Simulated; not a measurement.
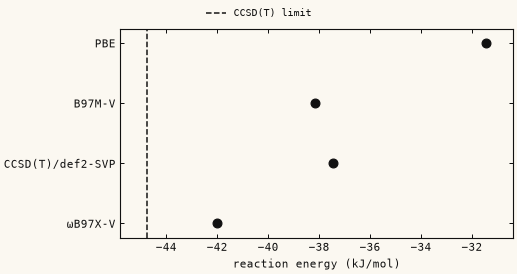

Electronic reaction energy of GaSiH₄F ([F][GaH][SiH3]) + CH₆SiTe (C[SiH2][TeH]) → CH₈Si₂Te (C[SiH2][Te][SiH3]) + GaH₂F ([F][GaH2]) (SMILES in brackets) at several levels (functionals in def2-TZVPP unless a basis is named), isolated molecules at PBE0-D4 triple-zeta geometries, minima by their frequencies, no zero-point or thermal terms. The line is frozen-core CCSD(T) at the basis limit (MP2 extrapolated from triple and quadruple zeta, plus CCSD(T) less MP2 in a smaller set). No dispersion term is added to PBE. The distance of CCSD(T)/def2-SVP to the limit includes basis error. Core potentials past Kr.

> What do zero-point energy and temperature add?

Zero-point change 2.2 kJ/mol; at 298.15 K and 1 bar the CCSD(T) limit plus thermal terms gives an enthalpy of reaction of −43.0 and a free energy of −38.3 kJ/mol (harmonic PBE0-D4 modes, ideal gas).

> Give the values.

| level | kJ/mol | less CCSD(T) limit |
| --- | --- | --- |
| PBE | −31.4 | 13.3 |
| B97M-V | −38.2 | 6.6 |
| CCSD(T)/def2-SVP | −37.5 | 7.3 |
| ωB97X-V | −42.0 | 2.7 |
| CCSD(T) limit | −44.7 | 0.0 |

Note: no scalar relativity up to krypton; outer-core shells are correlated without core-valence functions, which makes the correlated values less sure; spin-orbit coupling is left out, and with Te it can shift these values; one conformer of each flexible molecule.
